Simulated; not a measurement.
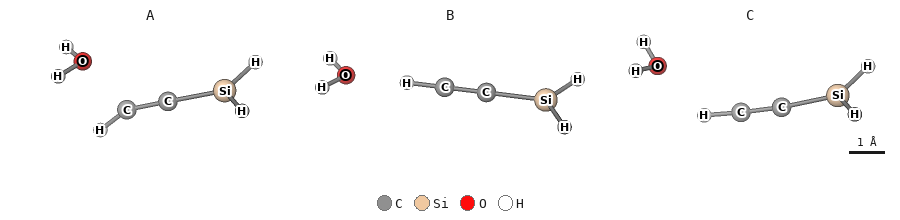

3 geometries from one relaxation of C2H5OSi (charge +1), in shuffled order. The picture is a ball-and-stick view, seen at a tilt.



These are results of an electronic-structure code, RKS PBE0-D4/def2-TZVP, not measurements. Set-up: force threshold 0.005 eV/Å; at most 200 steps.

**Put them in the order of the run, from the start to the converged end.**

A, C, B. They are steps 0, 10, 21, at +0.381 eV, +0.124 eV relative to the last. The atom that moves furthest after the best rigid fit is an H atom (1.66 Å). By element the largest moves are H 1.66 Å, O 1.22 Å, C 0.97 Å, Si 0.67 Å. Near-neighbour distances that change, for instance: C–O 2.005 → 2.874 Å, C–C 1.260 → 1.217 Å, H–O 0.983 → 0.961 Å, H–Si 1.488 → 1.470 Å. Bond angles that change, for instance: C–C–H 153.4° → 180.0°. The energy falls by 0.381 eV in 20 accepted moves (21 points after the start). The largest force component goes from 1.4 to 0.0014 eV/Å. The line search rejected the trial step at point 20 of the run, counted from 0.

The PBE0-D4/def2-TZVP run behind this (9 atoms in its input) took 33 s of wall time on 2 threads of Intel Xeon 6975P-C. Command: `dft run in.yaml --threads 2 --pin off --events-out ev --progress --plain --max-ram 4352MiB`. The host was shared, so the time is rough. The program was a development build.
